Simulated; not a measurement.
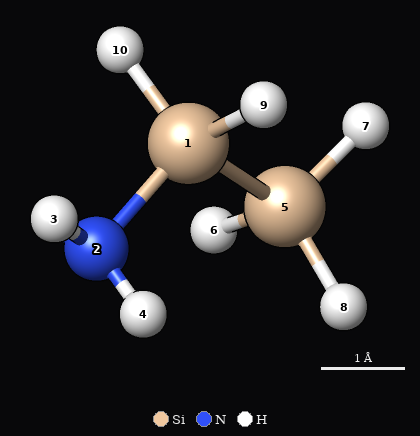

*The structure as given in the input (ball-and-stick view, seen at a tilt; atoms are numbered from 1 in the order of the input).*

Bond lengths as drawn: H–N 1.05 Å, H–Si 1.44 to 1.45 Å, N–Si 1.79 Å and Si–Si 2.25 Å.

# Run report: Si2NH7, molecular dynamics (part 1 of 3)

Si2NH7, computed with RKS PBE0-D4/STO-3G.

It belongs to a series of runs on one base structure; here: dynamics from the start. Figures and captions count atoms from 1; the log counts them from 0 in places.

Input file
```yaml
crystal:
  periodic: [false, false, false]
  atoms:
    - { symbol: Si, position_ang: [0.04012, 0.023659, 0.082092] }
    - { symbol: "N", position_ang: [0.089105, -0.379168, 1.821638] }
    - { symbol: H, position_ang: [-0.885446, -0.322764, 2.205759] }
    - { symbol: H, position_ang: [0.587792, 0.387844, 2.334757] }
    - { symbol: Si, position_ang: [2.123309, -0.012884, -0.756463] }
    - { symbol: H, position_ang: [2.69697, -1.335961, -0.697593] }
    - { symbol: H, position_ang: [2.118703, 0.409987, -2.137381] }
    - { symbol: H, position_ang: [2.989203, 0.883352, -0.026773] }
    - { symbol: H, position_ang: [-0.576915, 1.313702, -0.180317] }
    - { symbol: H, position_ang: [-0.805643, -0.967765, -0.542019] }
basis:
  gaussian: { orbitals: STO-3G }
hamiltonian:
  xc: pbe0
  dispersion: d4
md:
  timestep: 0.5
  n_steps: 166
  ensemble: nve
  temperature: 300.0
  initial_velocities: maxwell_boltzmann
  seed: 522547
```

Hardware: 1 thread of Arm Neoverse V1, 24 GiB of memory available, shared host.

Launched with:
```bash
dft run input.yaml --threads 1 --pin off --max-ram 2048MiB --backend cpu --events-out ev --progress --plain --runs-dir out
```

The program's output
```
Engine: dft, aarch64-unknown-linux-gnu
Functional definition: PBE0
  parameter a = 0.25
  parameter kappa = 0.804
  parameter beta = 0.06672455060314922
  exchange = (1 - a)*pbe_x(kappa = kappa, mu = beta*pi^2/3) + a*exact_x
  correlation = pbe_c(beta = beta)
394 factors; integrals over basis functions are off by at most 1.1e-5 eV
mean field evaluation 1: about -17147.2762 eV, gradient 2.3e1 eV
mean field evaluation 2: about -17147.7262 eV, gradient 2.0e1 eV
mean field evaluation 4: about -17148.9792 eV, gradient 2.9e-1 eV
mean field evaluation 8: about -17148.9528 eV, gradient 2.0e-3 eV
mean field -17148.95284330 eV, -630.2123930135 hartree, gradient 1.8e-5 eV, S^2 0.000000; 0 other end points of the search recorded, 0 dependent functions left out
the calculation of the forces begins
reference -17148.95285979 eV, -630.2123936197 hartree; 21, 21 occupied and 9, 9 virtual orbitals, 394 factors
md step     0: t =     0.00 fs  T =   300.0 K  F+E_penalty+E_count = -17149.11148315 eV  E_kin = 0.310224 eV  conserved = -17148.80125916 eV  (20 SCF iters)
these checks for a lower state are left out or cut short: starts, cluster_reference, orbital_swaps, neighbouring_geometries, increment
394 factors; integrals over basis functions are off by at most 1.2e-5 eV
mean field evaluation 16: about -17148.9442 eV, gradient 8.3e-2 eV
mean field -17148.94427158 eV, -630.2120780086 hartree, gradient 8.9e-6 eV, S^2 0.000000; 0 other end points of the search recorded, 0 dependent functions left out
the calculation of the forces begins
reference -17148.94428805 eV, -630.2120786138 hartree; 21, 21 occupied and 9, 9 virtual orbitals, 394 factors
md step     1: t =     0.50 fs  T =   291.9 K  F+E_penalty+E_count = -17149.10290405 eV  E_kin = 0.301821 eV  conserved = -17148.80108259 eV  (24 SCF iters)
[... from here on the SCF iterations and repeated set-up lines of each step are left out, up to the last step ...]
md step     2: t =     1.00 fs  T =   269.3 K  F+E_penalty+E_count = -17149.07916384 eV  E_kin = 0.278516 eV  conserved = -17148.80064771 eV  (24 SCF iters)
md step     3: t =     1.50 fs  T =   238.7 K  F+E_penalty+E_count = -17149.04700508 eV  E_kin = 0.246882 eV  conserved = -17148.80012301 eV  (24 SCF iters)
md step     4: t =     2.00 fs  T =   207.9 K  F+E_penalty+E_count = -17149.01462318 eV  E_kin = 0.214937 eV  conserved = -17148.79968652 eV  (23 SCF iters)
md step     5: t =     2.50 fs  T =   183.2 K  F+E_penalty+E_count = -17148.98887366 eV  E_kin = 0.189409 eV  conserved = -17148.79946488 eV  (23 SCF iters)
md step     6: t =     3.00 fs  T =   168.0 K  F+E_penalty+E_count = -17148.97326914 eV  E_kin = 0.173771 eV  conserved = -17148.79949831 eV  (23 SCF iters)
md step     7: t =     3.50 fs  T =   162.1 K  F+E_penalty+E_count = -17148.96733246 eV  E_kin = 0.167596 eV  conserved = -17148.79973655 eV  (23 SCF iters)
md step     8: t =     4.00 fs  T =   161.8 K  F+E_penalty+E_count = -17148.96738313 eV  E_kin = 0.167322 eV  conserved = -17148.80006069 eV  (23 SCF iters)
md step     9: t =     4.50 fs  T =   162.5 K  F+E_penalty+E_count = -17148.96841012 eV  E_kin = 0.168087 eV  conserved = -17148.80032280 eV  (24 SCF iters)
md step    10: t =     5.00 fs  T =   160.5 K  F+E_penalty+E_count = -17148.96637421 eV  E_kin = 0.165972 eV  conserved = -17148.80040238 eV  (24 SCF iters)
md step    11: t =     5.50 fs  T =   154.5 K  F+E_penalty+E_count = -17148.96004556 eV  E_kin = 0.159778 eV  conserved = -17148.80026743 eV  (24 SCF iters)
md step    12: t =     6.00 fs  T =   146.4 K  F+E_penalty+E_count = -17148.95143973 eV  E_kin = 0.151429 eV  conserved = -17148.80001057 eV  (24 SCF iters)
md step    13: t =     6.50 fs  T =   139.8 K  F+E_penalty+E_count = -17148.94437310 eV  E_kin = 0.144562 eV  conserved = -17148.79981066 eV  (25 SCF iters)
md step    14: t =     7.00 fs  T =   137.3 K  F+E_penalty+E_count = -17148.94178358 eV  E_kin = 0.141969 eV  conserved = -17148.79981410 eV  (25 SCF iters)
md step    15: t =     7.50 fs  T =   138.8 K  F+E_penalty+E_count = -17148.94358080 eV  E_kin = 0.143560 eV  conserved = -17148.80002048 eV  (24 SCF iters)
md step    16: t =     8.00 fs  T =   141.6 K  F+E_penalty+E_count = -17148.94666547 eV  E_kin = 0.146383 eV  conserved = -17148.80028263 eV  (21 SCF iters)
md step    17: t =     8.50 fs  T =   141.9 K  F+E_penalty+E_count = -17148.94711405 eV  E_kin = 0.146692 eV  conserved = -17148.80042202 eV  (25 SCF iters)
md step    18: t =     9.00 fs  T =   137.8 K  F+E_penalty+E_count = -17148.94284789 eV  E_kin = 0.142495 eV  conserved = -17148.80035303 eV  (25 SCF iters)
md step    19: t =     9.50 fs  T =   130.4 K  F+E_penalty+E_count = -17148.93494296 eV  E_kin = 0.134820 eV  conserved = -17148.80012292 eV  (25 SCF iters)
md step    20: t =    10.00 fs  T =   122.9 K  F+E_penalty+E_count = -17148.92695311 eV  E_kin = 0.127092 eV  conserved = -17148.79986077 eV  (25 SCF iters)
md step    21: t =    10.50 fs  T =   119.2 K  F+E_penalty+E_count = -17148.92295002 eV  E_kin = 0.123252 eV  conserved = -17148.79969770 eV  (19 SCF iters)
md step    22: t =    11.00 fs  T =   121.6 K  F+E_penalty+E_count = -17148.92549993 eV  E_kin = 0.125796 eV  conserved = -17148.79970432 eV  (19 SCF iters)
md step    23: t =    11.50 fs  T =   130.2 K  F+E_penalty+E_count = -17148.93453775 eV  E_kin = 0.134664 eV  conserved = -17148.79987340 eV  (19 SCF iters)
md step    24: t =    12.00 fs  T =   142.5 K  F+E_penalty+E_count = -17148.94744472 eV  E_kin = 0.147306 eV  conserved = -17148.80013913 eV  (25 SCF iters)
md step    25: t =    12.50 fs  T =   154.4 K  F+E_penalty+E_count = -17148.96006888 eV  E_kin = 0.159660 eV  conserved = -17148.80040928 eV  (25 SCF iters)
md step    26: t =    13.00 fs  T =   162.1 K  F+E_penalty+E_count = -17148.96819583 eV  E_kin = 0.167604 eV  conserved = -17148.80059211 eV  (25 SCF iters)
md step    27: t =    13.50 fs  T =   162.9 K  F+E_penalty+E_count = -17148.96903687 eV  E_kin = 0.168424 eV  conserved = -17148.80061312 eV  (25 SCF iters)
md step    28: t =    14.00 fs  T =   156.6 K  F+E_penalty+E_count = -17148.96241933 eV  E_kin = 0.161985 eV  conserved = -17148.80043415 eV  (25 SCF iters)
md step    29: t =    14.50 fs  T =   146.3 K  F+E_penalty+E_count = -17148.95133275 eV  E_kin = 0.151247 eV  conserved = -17148.80008610 eV  (25 SCF iters)
md step    30: t =    15.00 fs  T =   137.0 K  F+E_penalty+E_count = -17148.94135751 eV  E_kin = 0.141665 eV  conserved = -17148.79969230 eV  (25 SCF iters)
md step    31: t =    15.50 fs  T =   134.6 K  F+E_penalty+E_count = -17148.93866797 eV  E_kin = 0.139222 eV  conserved = -17148.79944550 eV  (24 SCF iters)
md step    32: t =    16.00 fs  T =   142.7 K  F+E_penalty+E_count = -17148.94704766 eV  E_kin = 0.147536 eV  conserved = -17148.79951121 eV  (24 SCF iters)
md step    33: t =    16.50 fs  T =   160.0 K  F+E_penalty+E_count = -17148.96540634 eV  E_kin = 0.165500 eV  conserved = -17148.79990640 eV  (24 SCF iters, 3 dispersion substeps)
md step    34: t =    17.00 fs  T =   180.9 K  F+E_penalty+E_count = -17148.98757061 eV  E_kin = 0.187109 eV  conserved = -17148.80046132 eV  (21 SCF iters, 3 dispersion substeps)
md step    35: t =    17.50 fs  T =   197.2 K  F+E_penalty+E_count = -17149.00487359 eV  E_kin = 0.203958 eV  conserved = -17148.80091520 eV  (24 SCF iters, 3 dispersion substeps)
md step    36: t =    18.00 fs  T =   202.2 K  F+E_penalty+E_count = -17149.01012677 eV  E_kin = 0.209056 eV  conserved = -17148.80107060 eV  (25 SCF iters, 3 dispersion substeps)
md step    37: t =    18.50 fs  T =   193.2 K  F+E_penalty+E_count = -17149.00067438 eV  E_kin = 0.199783 eV  conserved = -17148.80089120 eV  (25 SCF iters, 3 dispersion substeps)
md step    38: t =    19.00 fs  T =   172.7 K  F+E_penalty+E_count = -17148.97904440 eV  E_kin = 0.178556 eV  conserved = -17148.80048869 eV  (25 SCF iters, 3 dispersion substeps)
md step    39: t =    19.50 fs  T =   146.3 K  F+E_penalty+E_count = -17148.95131010 eV  E_kin = 0.151270 eV  conserved = -17148.80004019 eV  (25 SCF iters, 3 dispersion substeps)
md step    40: t =    20.00 fs  T =   120.6 K  F+E_penalty+E_count = -17148.92438820 eV  E_kin = 0.124691 eV  conserved = -17148.79969675 eV  (25 SCF iters, 3 dispersion substeps)
md step    41: t =    20.50 fs  T =   100.7 K  F+E_penalty+E_count = -17148.90366987 eV  E_kin = 0.104138 eV  conserved = -17148.79953220 eV  (19 SCF iters, 3 dispersion substeps)
md step    42: t =    21.00 fs  T =    89.2 K  F+E_penalty+E_count = -17148.89180674 eV  E_kin = 0.092264 eV  conserved = -17148.79954245 eV  (19 SCF iters, 3 dispersion substeps)
md step    43: t =    21.50 fs  T =    86.1 K  F+E_penalty+E_count = -17148.88871875 eV  E_kin = 0.089046 eV  conserved = -17148.79967244 eV  (19 SCF iters, 3 dispersion substeps)
md step    44: t =    22.00 fs  T =    89.5 K  F+E_penalty+E_count = -17148.89243745 eV  E_kin = 0.092591 eV  conserved = -17148.79984611 eV  (19 SCF iters, 3 dispersion substeps)
md step    45: t =    22.50 fs  T =    97.0 K  F+E_penalty+E_count = -17148.90033536 eV  E_kin = 0.100353 eV  conserved = -17148.79998262 eV  (25 SCF iters, 3 dispersion substeps)
md step    46: t =    23.00 fs  T =   106.7 K  F+E_penalty+E_count = -17148.91039790 eV  E_kin = 0.110375 eV  conserved = -17148.80002255 eV  (25 SCF iters, 3 dispersion substeps)
md step    47: t =    23.50 fs  T =   118.1 K  F+E_penalty+E_count = -17148.92211546 eV  E_kin = 0.122153 eV  conserved = -17148.79996254 eV  (24 SCF iters, 3 dispersion substeps)
md step    48: t =    24.00 fs  T =   132.1 K  F+E_penalty+E_count = -17148.93645674 eV  E_kin = 0.136573 eV  conserved = -17148.79988351 eV  (24 SCF iters, 3 dispersion substeps)
md step    49: t =    24.50 fs  T =   149.6 K  F+E_penalty+E_count = -17148.95459354 eV  E_kin = 0.154678 eV  conserved = -17148.79991517 eV  (24 SCF iters, 3 dispersion substeps)
md step    50: t =    25.00 fs  T =   170.0 K  F+E_penalty+E_count = -17148.97594636 eV  E_kin = 0.175808 eV  conserved = -17148.80013790 eV  (23 SCF iters, 3 dispersion substeps)
md step    51: t =    25.50 fs  T =   190.1 K  F+E_penalty+E_count = -17148.99704976 eV  E_kin = 0.196562 eV  conserved = -17148.80048759 eV  (23 SCF iters, 3 dispersion substeps)
md step    52: t =    26.00 fs  T =   204.8 K  F+E_penalty+E_count = -17149.01256424 eV  E_kin = 0.211789 eV  conserved = -17148.80077496 eV  (23 SCF iters, 3 dispersion substeps)
md step    53: t =    26.50 fs  T =   210.1 K  F+E_penalty+E_count = -17149.01810877 eV  E_kin = 0.217288 eV  conserved = -17148.80082046 eV  (20 SCF iters, 3 dispersion substeps)
md step    54: t =    27.00 fs  T =   205.4 K  F+E_penalty+E_count = -17149.01295166 eV  E_kin = 0.212367 eV  conserved = -17148.80058465 eV  (24 SCF iters, 3 dispersion substeps)
md step    55: t =    27.50 fs  T =   193.8 K  F+E_penalty+E_count = -17149.00062978 eV  E_kin = 0.200440 eV  conserved = -17148.80019018 eV  (24 SCF iters, 3 dispersion substeps)
md step    56: t =    28.00 fs  T =   181.1 K  F+E_penalty+E_count = -17148.98713889 eV  E_kin = 0.187305 eV  conserved = -17148.79983341 eV  (24 SCF iters, 3 dispersion substeps)
md step    57: t =    28.50 fs  T =   172.4 K  F+E_penalty+E_count = -17148.97797426 eV  E_kin = 0.178309 eV  conserved = -17148.79966571 eV  (24 SCF iters, 3 dispersion substeps)
md step    58: t =    29.00 fs  T =   170.3 K  F+E_penalty+E_count = -17148.97579142 eV  E_kin = 0.176066 eV  conserved = -17148.79972510 eV  (18 SCF iters, 3 dispersion substeps)
md step    59: t =    29.50 fs  T =   173.9 K  F+E_penalty+E_count = -17148.97974006 eV  E_kin = 0.179791 eV  conserved = -17148.79994943 eV  (18 SCF iters, 3 dispersion substeps)
md step    60: t =    30.00 fs  T =   180.0 K  F+E_penalty+E_count = -17148.98636007 eV  E_kin = 0.186129 eV  conserved = -17148.80023099 eV  (17 SCF iters, 3 dispersion substeps)
md step    61: t =    30.50 fs  T =   184.5 K  F+E_penalty+E_count = -17148.99123473 eV  E_kin = 0.190766 eV  conserved = -17148.80046856 eV  (25 SCF iters, 3 dispersion substeps)
md step    62: t =    31.00 fs  T =   183.8 K  F+E_penalty+E_count = -17148.99061264 eV  E_kin = 0.190024 eV  conserved = -17148.80058868 eV  (25 SCF iters, 3 dispersion substeps)
md step    63: t =    31.50 fs  T =   176.1 K  F+E_penalty+E_count = -17148.98262019 eV  E_kin = 0.182072 eV  conserved = -17148.80054803 eV  (25 SCF iters, 3 dispersion substeps)
md step    64: t =    32.00 fs  T =   162.1 K  F+E_penalty+E_count = -17148.96796436 eV  E_kin = 0.167620 eV  conserved = -17148.80034452 eV  (25 SCF iters, 3 dispersion substeps)
md step    65: t =    32.50 fs  T =   145.0 K  F+E_penalty+E_count = -17148.94994976 eV  E_kin = 0.149921 eV  conserved = -17148.80002872 eV  (24 SCF iters)
md step    66: t =    33.00 fs  T =   129.4 K  F+E_penalty+E_count = -17148.93354556 eV  E_kin = 0.133816 eV  conserved = -17148.79972937 eV  (24 SCF iters)
md step    67: t =    33.50 fs  T =   119.7 K  F+E_penalty+E_count = -17148.92338156 eV  E_kin = 0.123782 eV  conserved = -17148.79959943 eV  (19 SCF iters)
md step    68: t =    34.00 fs  T =   117.7 K  F+E_penalty+E_count = -17148.92143424 eV  E_kin = 0.121713 eV  conserved = -17148.79972096 eV  (19 SCF iters)
md step    69: t =    34.50 fs  T =   121.7 K  F+E_penalty+E_count = -17148.92583824 eV  E_kin = 0.125810 eV  conserved = -17148.80002861 eV  (19 SCF iters)
md step    70: t =    35.00 fs  T =   127.2 K  F+E_penalty+E_count = -17148.93190657 eV  E_kin = 0.131567 eV  conserved = -17148.80033922 eV  (23 SCF iters)
md step    71: t =    35.50 fs  T =   130.0 K  F+E_penalty+E_count = -17148.93487807 eV  E_kin = 0.134397 eV  conserved = -17148.80048151 eV  (21 SCF iters)
md step    72: t =    36.00 fs  T =   127.7 K  F+E_penalty+E_count = -17148.93250158 eV  E_kin = 0.132090 eV  conserved = -17148.80041152 eV  (23 SCF iters)
md step    73: t =    36.50 fs  T =   121.4 K  F+E_penalty+E_count = -17148.92573402 eV  E_kin = 0.125509 eV  conserved = -17148.80022474 eV  (23 SCF iters)
md step    74: t =    37.00 fs  T =   113.4 K  F+E_penalty+E_count = -17148.91736008 eV  E_kin = 0.117296 eV  conserved = -17148.80006419 eV  (18 SCF iters)
md step    75: t =    37.50 fs  T =   106.2 K  F+E_penalty+E_count = -17148.90985945 eV  E_kin = 0.109847 eV  conserved = -17148.80001288 eV  (18 SCF iters)
md step    76: t =    38.00 fs  T =   100.6 K  F+E_penalty+E_count = -17148.90411787 eV  E_kin = 0.104064 eV  conserved = -17148.80005393 eV  (18 SCF iters)
md step    77: t =    38.50 fs  T =    96.2 K  F+E_penalty+E_count = -17148.89960956 eV  E_kin = 0.099497 eV  conserved = -17148.80011229 eV  (18 SCF iters)
md step    78: t =    39.00 fs  T =    92.2 K  F+E_penalty+E_count = -17148.89549107 eV  E_kin = 0.095370 eV  conserved = -17148.80012137 eV  (17 SCF iters)
md step    79: t =    39.50 fs  T =    88.6 K  F+E_penalty+E_count = -17148.89163593 eV  E_kin = 0.091578 eV  conserved = -17148.80005755 eV  (18 SCF iters)
md step    80: t =    40.00 fs  T =    86.2 K  F+E_penalty+E_count = -17148.88905342 eV  E_kin = 0.089118 eV  conserved = -17148.79993503 eV  (18 SCF iters)
md step    81: t =    40.50 fs  T =    87.0 K  F+E_penalty+E_count = -17148.88970732 eV  E_kin = 0.089918 eV  conserved = -17148.79978912 eV  (18 SCF iters)
md step    82: t =    41.00 fs  T =    93.1 K  F+E_penalty+E_count = -17148.89594706 eV  E_kin = 0.096274 eV  conserved = -17148.79967307 eV  (18 SCF iters)
md step    83: t =    41.50 fs  T =   106.3 K  F+E_penalty+E_count = -17148.90961611 eV  E_kin = 0.109955 eV  conserved = -17148.79966156 eV  (18 SCF iters)
md step    84: t =    42.00 fs  T =   126.7 K  F+E_penalty+E_count = -17148.93084899 eV  E_kin = 0.131019 eV  conserved = -17148.79982951 eV  (18 SCF iters)
md step    85: t =    42.50 fs  T =   151.6 K  F+E_penalty+E_count = -17148.95694633 eV  E_kin = 0.156756 eV  conserved = -17148.80019073 eV  (18 SCF iters)
md step    86: t =    43.00 fs  T =   175.6 K  F+E_penalty+E_count = -17148.98224940 eV  E_kin = 0.181608 eV  conserved = -17148.80064151 eV  (18 SCF iters)
md step    87: t =    43.50 fs  T =   192.3 K  F+E_penalty+E_count = -17148.99978907 eV  E_kin = 0.198805 eV  conserved = -17148.80098432 eV  (23 SCF iters)
md step    88: t =    44.00 fs  T =   196.5 K  F+E_penalty+E_count = -17149.00429139 eV  E_kin = 0.203247 eV  conserved = -17148.80104479 eV  (23 SCF iters)
md step    89: t =    44.50 fs  T =   187.6 K  F+E_penalty+E_count = -17148.99479966 eV  E_kin = 0.194006 eV  conserved = -17148.80079328 eV  (24 SCF iters)
md step    90: t =    45.00 fs  T =   169.0 K  F+E_penalty+E_count = -17148.97512275 eV  E_kin = 0.174756 eV  conserved = -17148.80036714 eV  (24 SCF iters)
md step    91: t =    45.50 fs  T =   146.8 K  F+E_penalty+E_count = -17148.95178365 eV  E_kin = 0.151810 eV  conserved = -17148.79997377 eV  (19 SCF iters)
md step    92: t =    46.00 fs  T =   126.8 K  F+E_penalty+E_count = -17148.93089658 eV  E_kin = 0.131142 eV  conserved = -17148.79975469 eV  (19 SCF iters)
```

Run time: the PBE0-D4/STO-3G dynamics run behind this (10 atoms in its input) took 4 min of wall time on one thread of Arm Neoverse V1. The machine was shared with other jobs. The program was a development build.
